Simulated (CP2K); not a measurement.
# C2H4BN (SMILES CC1=NB1) at MNDO

What is the vertical singlet–triplet gap of C2H4BN at MNDO? 

Program for the calculation: CP2K 2026.2.

3 further runs of the same task are left out: 1 that didn't finish, 2 set aside as unsound or not needed.

### 1 The molecule

C2H4BN: 8 atoms, total charge 0, spin state singlet. SMILES: `CC1=NB1`. Geometry: relaxed at GFN2-xTB.

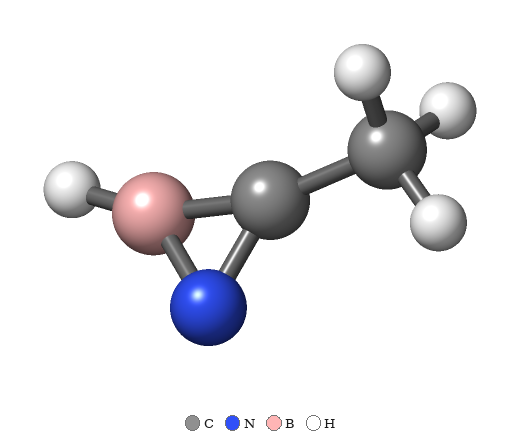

The structure, seen from a chosen angle (carbon grey, nitrogen blue, boron pink, hydrogen white).

### 2 A single-point energy at MNDO

Input file molecule.xyz:

```xyz
8

C      0.259620     1.133310    -0.164480
C     -0.148600    -0.250070     0.089950
N     -1.188250    -0.809680     0.652940
B     -0.181770    -1.708860     0.146840
H      0.238850     1.310670    -1.240590
H     -0.404490     1.842420     0.328030
H      1.284700     1.284370     0.174600
H      0.139940    -2.802150     0.012720
```

Input file job.inp:

```
&GLOBAL
  PROJECT_NAME job
  RUN_TYPE ENERGY
  PRINT_LEVEL MEDIUM
&END GLOBAL

&FORCE_EVAL
  METHOD QS
  &DFT
    CHARGE 0
    MULTIPLICITY 1
    ! Quickstep
    &QS
      METHOD MNDO
      EPS_DEFAULT 1.0E-10
      &SE
        &COULOMB
          CUTOFF [angstrom] 50
          RC_RANGE [angstrom] 0
        &END COULOMB
        &EXCHANGE
          CUTOFF [angstrom] 50
          RC_RANGE [angstrom] 0
        &END EXCHANGE
      &END SE
    &END QS
    ! no periodic images
    &POISSON
      PERIODIC NONE
      POISSON_SOLVER ANALYTIC
    &END POISSON
    ! SCF settings
    &SCF
      SCF_GUESS ATOMIC
      EPS_SCF 1.0E-06
      MAX_SCF 50
      &OT ON
        MINIMIZER DIIS
        PRECONDITIONER FULL_ALL
      &END OT
      &OUTER_SCF
        EPS_SCF 1.0E-06
        MAX_SCF 5
      &END OUTER_SCF
    &END SCF
    ! extra output
    &PRINT
      &MOMENTS
        PERIODIC F
        REFERENCE COM
        MAX_MOMENT 1
      &END MOMENTS
      &MO_CUBES
        NLUMO 1
        NHOMO -1
        WRITE_CUBE F
      &END MO_CUBES
      &HIRSHFELD OFF
      &END HIRSHFELD
    &END PRINT
  &END DFT
  ! structure
  &SUBSYS
    ! vacuum box
    &CELL
      ABC [angstrom] 10.5 12.6 9.9
      PERIODIC NONE
    &END CELL
    &TOPOLOGY
      COORD_FILE_NAME molecule.xyz
      COORD_FILE_FORMAT XYZ
      &CENTER_COORDINATES
      &END CENTER_COORDINATES
    &END TOPOLOGY
  &END SUBSYS
&END FORCE_EVAL
```

On the command line:

```sh
$ OMP_NUM_THREADS=1 cp2k.psmp -i job.inp -o job.out
```

What it wrote:

```text
CP2K| version string:                                       CP2K version 2026.2
[...]
 GLOBAL| Method name                                                        CP2K
[...]
 GLOBAL| Run type                                                         ENERGY
[...]
                             - Atoms:                                          8
[...]
                             - Spherical basis functions:                     20
[...]
 Number of electrons:                                                         20
[...]
     1 OT DIIS     0.15E+00    0.0     0.41038880       -17.0350135468 -1.70E+01
[...]
     3 OT DIIS     0.15E+00    0.0     0.00000079       -21.6178067036 -5.62E-10
  *** SCF run converged in     3 steps ***
  Core-core repulsion energy [eV]:                           1099.96904052234572
  Core Hamiltonian energy [eV]:                              -905.19153881593115
  Two-electron integral energy [eV]:                        -1566.05587610951216
  Electronic energy [eV]:                                   -1688.21947687068723
  Total energy [eV]:                                         -588.25043634834151
  Atomic reference energy [eV]:                               590.15152676283765
  Heat of formation [kcal/mol]:                                43.84018990970348
[...]
 SE_DIPOLE| Moment [Debye]         -1.65948683      -0.56453462       0.91021355
 SE_DIPOLE| Derivative [a.u.]       0.00000000       0.00000000       0.00000000
 *** WARNING in qs_scf_post_se.F:140 :: Printing of MO cube files not ***
 *** implemented for Semi-Empirical method.                           ***
 ENERGY| Total FORCE_EVAL ( QS ) energy [hartree]            -21.617806703594340
[...]
```

Run time: 1 s. Hardware: 1 thread of Arm Neoverse N1, shared host; peak memory 0.14 GiB.

### 3 The triplet at the same level

molecule.xyz is that of step 2.

Input file calc.inp:

```
&GLOBAL
 PROJECT calc
 RUN_TYPE ENERGY
 PRINT_LEVEL MEDIUM
&END

&FORCE_EVAL
 METHOD Quickstep
 &DFT
  CHARGE 0
  MULTIPLICITY 3
  UKS T
  # Quickstep
  &QS
   METHOD MNDO
   EPS_DEFAULT 1.0E-10
   &SE
    &COULOMB
     CUTOFF [angstrom] 50
     RC_RANGE [angstrom] 0
    &END
    &EXCHANGE
     CUTOFF [angstrom] 50
     RC_RANGE [angstrom] 0
    &END
   &END
  &END
  # no periodic images
  &POISSON
   PERIODIC NONE
   POISSON_SOLVER ANALYTIC
  &END
  &SCF
   SCF_GUESS ATOMIC
   EPS_SCF 1.0E-06
   MAX_SCF 80
   &DIAGONALIZATION
    ALGORITHM STANDARD
   &END
   &MIXING
    METHOD DIRECT_P_MIXING
    ALPHA 0.4
   &END
  &END
  # extra output
  &PRINT
   &MOMENTS
    PERIODIC F
    REFERENCE COM
    MAX_MOMENT 1
   &END
   &MO ON
    ENERGIES T
    OCCUPATION_NUMBERS T
    NDIGITS 6
    &EACH
     QS_SCF 0
    &END
    ADD_LAST NUMERIC
   &END
   &HIRSHFELD OFF
   &END
  &END
 &END
 # structure
 &SUBSYS
  &CELL
   ABC [angstrom] 10.5 12.6 9.9
   PERIODIC NONE
  &END
  &TOPOLOGY
   COORD_FILE_NAME molecule.xyz
   COORD_FILE_FORMAT XYZ
   &CENTER_COORDINATES
   &END
  &END
 &END
&END
```

On the command line:

```sh
$ OMP_NUM_THREADS=1 cp2k.psmp -i calc.inp > calc.out 2>&1
```

What it wrote:

```text
CP2K| version string:                                       CP2K version 2026.2
[...]
 GLOBAL| Method name                                                        CP2K
[...]
 GLOBAL| Run type                                                         ENERGY
[...]
                             - Atoms:                                          8
[...]
                             - Spherical basis functions:                     20
[...]
 Number of electrons:                                                         11
[...]
     1 P_Mix/Diag. 0.40E+00    0.0     0.41123404       -15.1182062093 -1.51E+01
[...]
    19 DIIS/Diag.  0.31E-06    0.0     0.00000096       -21.5263878250 -1.15E-11
  *** SCF run converged in    19 steps ***
  Core-core repulsion energy [eV]:                           1099.96904052234572
  Core Hamiltonian energy [eV]:                              -902.60722519277226
  Two-electron integral energy [eV]:                        -1566.24923496014162
  Electronic energy [eV]:                                   -1685.73184267284296
  Total energy [eV]:                                         -585.76280215049735
  Atomic reference energy [eV]:                               590.15152676283765
  Heat of formation [kcal/mol]:                               101.20640186247108
[...]
 SE_DIPOLE| Moment [Debye]         -1.04783485       0.59837488       0.50919387
 SE_DIPOLE| Derivative [a.u.]       0.00000000       0.00000000       0.00000000
 ENERGY| Total FORCE_EVAL ( QS ) energy [hartree]            -21.526387824975096
[...]
```

It took 0.47 s on 1 thread of Arm Neoverse N1, shared host; peak memory 0.13 GiB.

### 4 What came out

At MNDO:

| quantity | value |
| --- | --- |
| singlet: total energy | -21.61781 Eh |
| singlet: dipole moment | 1.98 D |
| singlet: heat of formation | 43.8 kcal/mol |
| triplet: total energy | -21.52639 Eh |
| triplet: dipole moment | 1.31 D |
| triplet: HOMO energy (highest over α and β) | -8.18 eV |
| triplet: heat of formation | 101.2 kcal/mol |
| vertical energy of the triplet above the singlet | 2.488 eV |

**Reading.** At this shape the triplet lies 2.49 eV (240 kJ/mol) above the singlet.
